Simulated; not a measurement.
# Structure of TlGaSe₂

TlGaSe₂, trigonal, space group R3̄m (No. 166), a = 3.809 Å and c = 22.485 Å. This is the relaxed structure, by PBEsol.

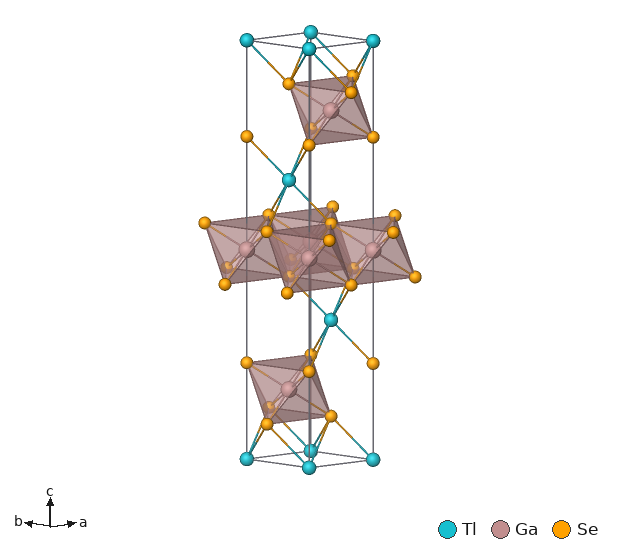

The Ga atoms sit inside the shaded polyhedra. The frame is the conventional cell. Atoms beyond the cell are drawn where they complete the neighbours of those inside.

Around each Tl lie six Se, 3.20 Å away. Around each Ga lie six Se, at the corners of an octahedron, 2.62 Å away. The GaSe₆ octahedra share edges with one another. Each Se is bound to three Ga and three Tl. Taken together, the bonds run through the whole crystal in three dimensions.

The conventional cell holds 3 formula units in 282.5 Å³, which makes a density of 7.62 g/cm³. This arrangement was built for the calculation; it isn't taken from a measured crystal.

Cost of the run (cell relaxation, PBEsol, TlGaSe2, 4 atoms, k-mesh 15×15×15, cutoff 420 eV): 34 s of wall time on 2 threads of Intel Xeon 6975P-C (Granite Rapids), shared host.
